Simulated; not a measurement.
# Pair distribution of 76SiO₂–24MgO (mol %) glass

A 76SiO₂–24MgO (mol %) glass at 2.49 g/cm³. 94 atoms were melted at 4000 K with the pair potential of Pedone and co-workers (2006) and cooled to 300 K at 50 K/ps. After that the atoms were relaxed with PBE in the fixed cell. g(r) compares the number of pairs at each distance with that of a uniform spread of atoms, here smoothed by 0.05 Å.

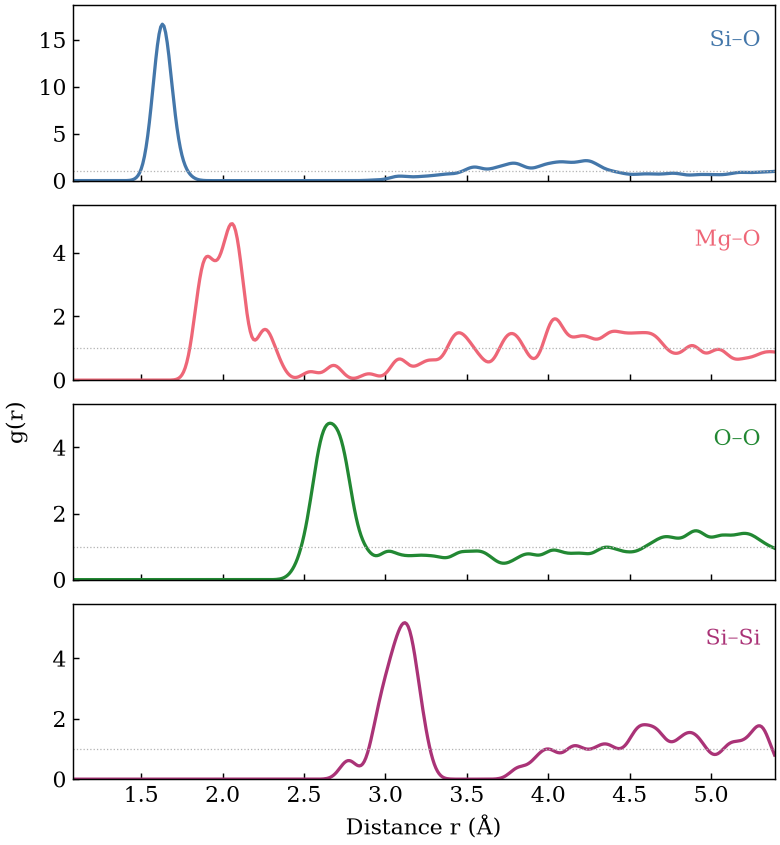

The Si–O bonds average 1.64 Å, with a spread of 0.04 Å, and no Si–O pair lies between 1.77 and 2.94 Å, so neighbours can be counted without a choice of cutoff: every Si atom has four. The first O–O peak is at 2.66 Å, 1.62 times the bond length; in a regular tetrahedron the edge is 1.63 times the distance from the centre to a corner. The Mg–O bonds average 2.10 Å, with a spread of 0.21 Å. Any cutoff between 2.70 and 2.90 Å counts the same neighbours: 4.38 for each Mg atom on average. Beyond 5.4 Å, half the width of the box, the cell's own copies would show.

Values given without a source come from calculations.

Cost of the run (relaxation of atoms, PBE, Mg4Si13O30, 94 atoms, k-mesh 1×1×1, cutoff 420 eV): 1.9 min of wall time on 4 threads of Arm Neoverse V1, shared host.
